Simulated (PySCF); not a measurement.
```xyz
11
charge 0, multiplicity 1
Si   -1.0780   -0.5418    0.9475
O     0.1267    0.1598    0.0520
C     0.6155   -0.4244   -1.1432
H    -1.2998    0.3619    2.0962
H    -2.3084   -0.6780    0.1235
H    -0.6510   -1.8923    1.3987
H     0.8679    1.7267    0.3487
Cl    1.4938    2.8693    0.4406
H     1.3976    0.2236   -1.5398
H     1.0409   -1.4138   -0.9489
H    -0.1803   -0.5147   -1.8887
```

What structure does this define?

The species is CH7ClOSi. Judged by distances it falls into 2 fragments: CH6OSi, HCl. Coordination: 1 Si tetrahedral; 1 O bent; 1 C tetrahedral.

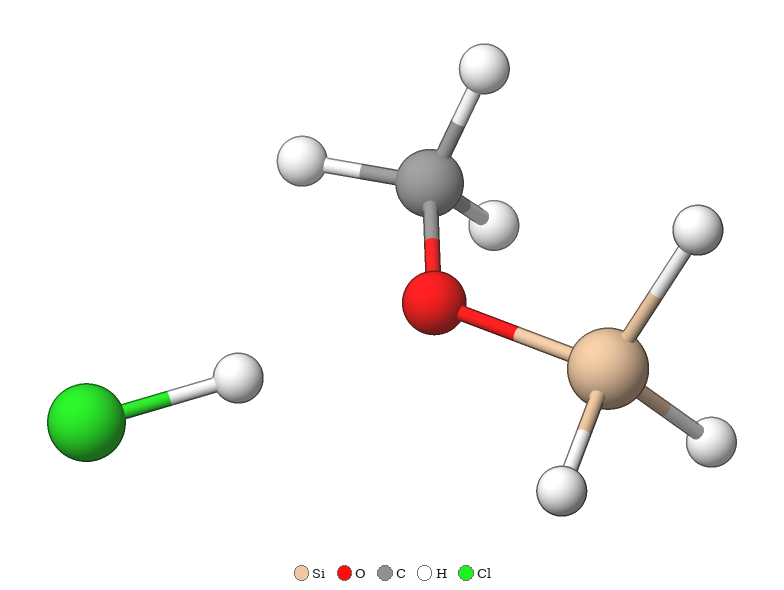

Source: calculation with PySCF.

A run of the PySCF calculation behind this (11 atoms in its input) took 0.8 s of wall time on 4 threads of Arm Neoverse V1. The host was shared with other jobs, which can slow a run.
